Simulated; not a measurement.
# Bands of Cl-GeGe-Cl chair bilayer along high-symmetry lines

Cl-GeGe-Cl chair bilayer; a = 4.145 Å in the plane. These bands were computed with PBE (a plane-wave cutoff of 420 eV and 12 × 12 × 1 k-points). Zero is the top of the valence band.

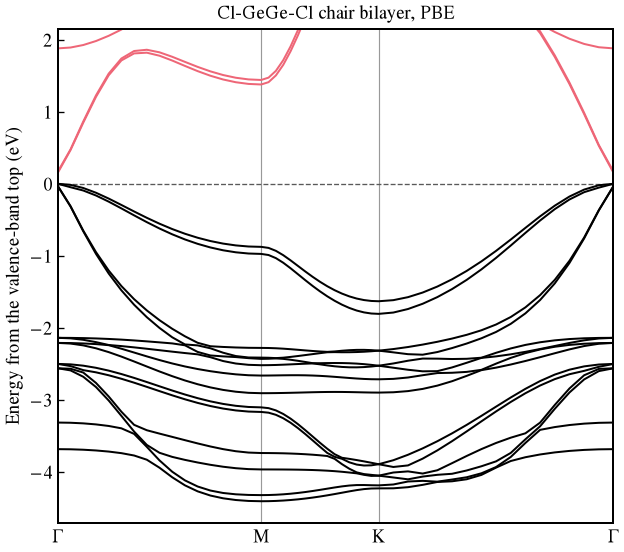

Both band edges lie at Γ on this path. The smallest gap on the path, 0.15 eV, is a vertical one to within 0.01 eV. The uppermost set of filled bands, 14 in number, spans 4.4 eV on these lines. PBE as a rule gives too small a gap, so the measured one is probably larger. The run leaves out spin–orbit coupling, which splits some of these bands by up to a few tenths of an eV.

```
point  highest filled (eV)  lowest empty (eV)  difference (eV)
    Γ                 0.00               0.15             0.15
    M                −0.88               1.38             2.25
    K                −1.63               3.63             5.26
```

Some of these levels lie outside the frame of the plot.

Cost of the run (SCF, bands and DOS, PBE-D3(BJ), GeCl, 8 atoms, k-mesh 12×12×1, cutoff 420 eV): 28 s of wall time on 4 threads of Intel Xeon 6975P-C (Granite Rapids), shared host.
